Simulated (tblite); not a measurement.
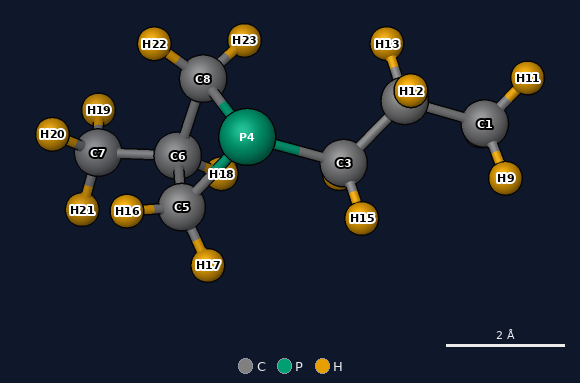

C₇H₁₅P, before the relaxation. Style: ball-and-stick. Shown at a tilt.

Level of theory: tblite, GFN2-xTB geometry optimisation, gas phase.

```xyz
23

C     3.5011    0.6281    0.4311
C     2.2756   -0.1724    0.8616
C     1.2994   -0.3665   -0.2753
P    -0.1650   -1.3714    0.2310
C    -1.3264   -1.1052   -1.1443
C    -1.7704    0.2555   -0.5355
C    -3.2475    0.5747   -0.6717
C    -1.2950   -0.1021    0.9133
H     4.0284    0.1266   -0.3826
H     3.1922    1.6264    0.0937
H     4.1867    0.7507    1.2653
H     2.6166   -1.1541    1.2464
H     1.7932    0.3379    1.7222
H     0.9900    0.6156   -0.6636
H     1.7833   -0.8767   -1.1026
H    -2.0938   -1.8832   -1.1417
H    -0.8384   -1.0492   -2.1249
H    -1.1981    1.0965   -0.9491
H    -3.4976    1.4925   -0.1195
H    -3.8638   -0.2359   -0.2629
H    -3.5191    0.7247   -1.7149
H    -2.0608   -0.5810    1.5377
H    -0.7952    0.6954    1.4792
```

**Where does the relaxation end?**

Over 63 geometry steps the energy falls by 0.189 eV. The atom that moves furthest after the best rigid fit is H22 (0.20 Å). By element the largest moves are H 0.20 Å, C 0.12 Å, P 0.05 Å. Near-neighbour distances that change, for instance: P4–C5 1.820 → 1.878 Å, P4–C8 1.831 → 1.879 Å, C6–C8 1.566 → 1.539 Å, C3–P4 1.847 → 1.866 Å. Among the angles between lasting bonds that change: C3–P4–C5 102.7° → 98.2°, C3–P4–C8 102.4° → 98.8°, C6–C5–H16 114.9° → 111.9°. The run took 0.49 s on 1 thread of Arm Neoverse V1 (shared host).

Final geometry:

```xyz
23

C     3.4982    0.6158    0.4635
C     2.2852   -0.2056    0.8828
C     1.3222   -0.4213   -0.2805
P    -0.1641   -1.4136    0.2577
C    -1.2891   -1.0183   -1.1936
C    -1.7924    0.2809   -0.5400
C    -3.2948    0.4966   -0.6148
C    -1.2462   -0.0044    0.8699
H     4.0421    0.1144   -0.3342
H     3.1906    1.5956    0.1029
H     4.1738    0.7562    1.3040
H     2.6120   -1.1766    1.2623
H     1.7651    0.3048    1.6976
H     1.0084    0.5374   -0.7007
H     1.8218   -0.9931   -1.0684
H    -2.0799   -1.7650   -1.2759
H    -0.8022   -0.9141   -2.1626
H    -1.2930    1.1495   -0.9769
H    -3.5793    1.3883   -0.0590
H    -3.8226   -0.3563   -0.1923
H    -3.6099    0.6195   -1.6493
H    -2.0201   -0.3835    1.5385
H    -0.7307    0.8196    1.3619
```

The end point in the same view:

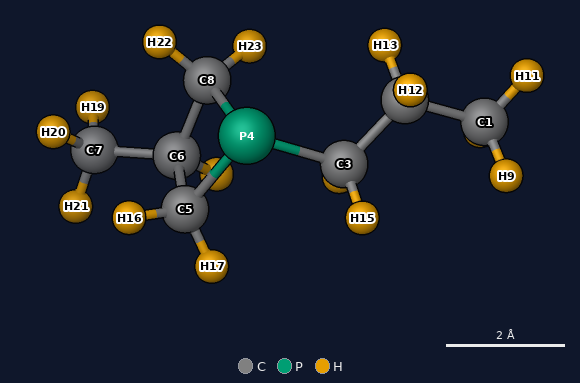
